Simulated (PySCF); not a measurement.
Consider C$_{5}$H$_{9}$BF$_{3}$P.

```yaml
atoms:
  - { symbol: C, position_ang: [-2.2426, -1.9823, -1.6401] }
  - { symbol: C, position_ang: [-1.8446, -0.9422, -1.1567] }
  - { symbol: P, position_ang: [-1.3737, 0.5509, -0.3667] }
  - { symbol: C, position_ang: [0.1939, 0.1932, 0.4987] }
  - { symbol: C, position_ang: [1.3182, -0.3908, -0.3434] }
  - { symbol: C, position_ang: [2.5702, -0.6634, 0.4754] }
  - { symbol: B, position_ang: [-2.7363, 1.4763, 1.0359] }
  - { symbol: F, position_ang: [-1.9891, 2.5681, 1.3674] }
  - { symbol: F, position_ang: [-3.8746, 1.7298, 0.3587] }
  - { symbol: F, position_ang: [-2.8133, 0.5228, 1.9998] }
  - { symbol: H, position_ang: [-2.5949, -2.9019, -2.0737] }
  - { symbol: H, position_ang: [-0.9809, 1.3517, -1.4694] }
  - { symbol: H, position_ang: [0.4758, 1.1551, 0.9607] }
  - { symbol: H, position_ang: [-0.0865, -0.4736, 1.3318] }
  - { symbol: H, position_ang: [0.9678, -1.3226, -0.8179] }
  - { symbol: H, position_ang: [1.5529, 0.3026, -1.1691] }
  - { symbol: H, position_ang: [2.9524, 0.2578, 0.9427] }
  - { symbol: H, position_ang: [2.3696, -1.3860, 1.2820] }
  - { symbol: H, position_ang: [3.3729, -1.0776, -0.1525] }
```

Geometry: PBE0-D3(BJ)/def2-SVP.

Level of theory: PySCF, PBE0/pcSseg-1, SCF density, gas phase, non-relativistic.

What will maps of the electron density and electron localisation function show?

Answer. B–F (1.35 Å): ρ at the midpoint is about 2.1 e/Å³; the ELF peaks at about 0.85 between the atoms: a shared but strongly polarised pair.
C–H (1.10 Å): the density is about 1.9 e/Å³ at the midpoint; the ELF climbs to about 1 towards the hydrogen, as it does in any bond to H (a covalent bond by its length).
C–P (1.83 Å): ρ at the midpoint is about 1.2 e/Å³; the ELF peaks at about 0.95 between the atoms; a shared electron pair.

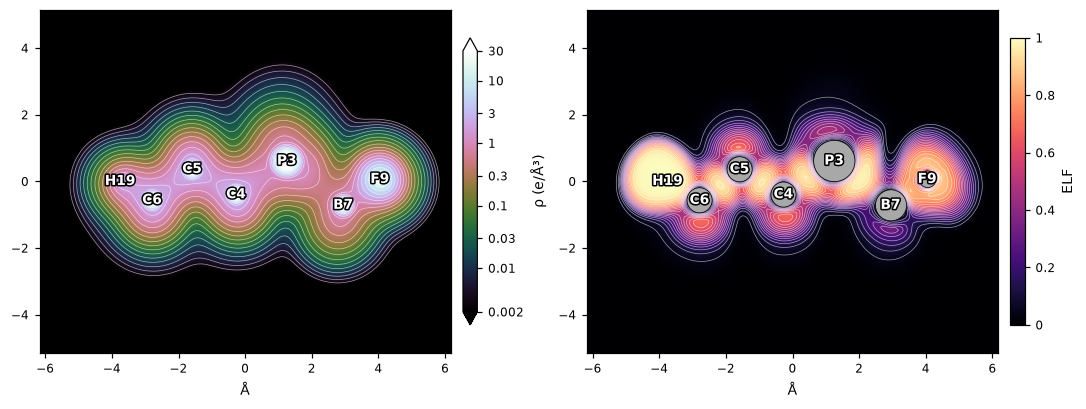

Computed electron density and electron localisation function on the plane of atoms P3, C4 and C5, in this order. Grey discs cover the atomic cores in the ELF map. 

Run time: the PBE0/pcSseg-1 NMR shielding run behind this (19 atoms in its input) needed 60 s of wall time on one thread of Arm Neoverse V2, with a peak memory of 1.1 GiB. The host was shared, so the time is rough.
